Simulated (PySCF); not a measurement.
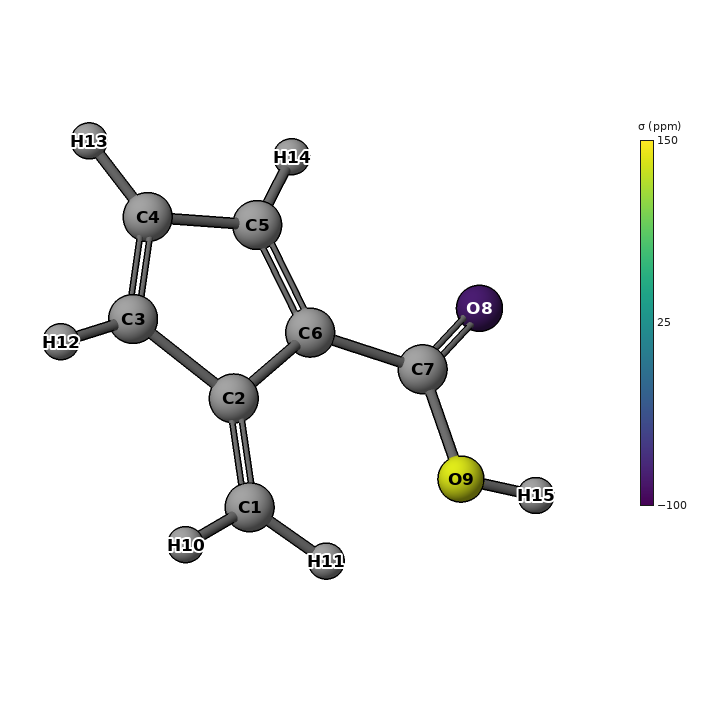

Atoms are coloured by their isotropic NMR shieldings (O only, the others grey). The computed structure is the end point of a GFN2-xTB optimisation. No frequency run is at hand to confirm it as a minimum. Method: GIAO PBE0/pcSseg-1 NMR shielding, non-relativistic, gas phase (PySCF 2.14.0).

List the isotropic NMR shieldings of the O atoms.

```
atom  σ (ppm)
  O8    −80.7
  O9    135.2
```

Time and hardware: the PBE0/pcSseg-1 NMR shielding run behind this (15 atoms in its input) took 48 s (wall time) on one thread of Intel Xeon at 2.7 GHz, with a peak memory of 0.82 GiB. The host was shared with other jobs.
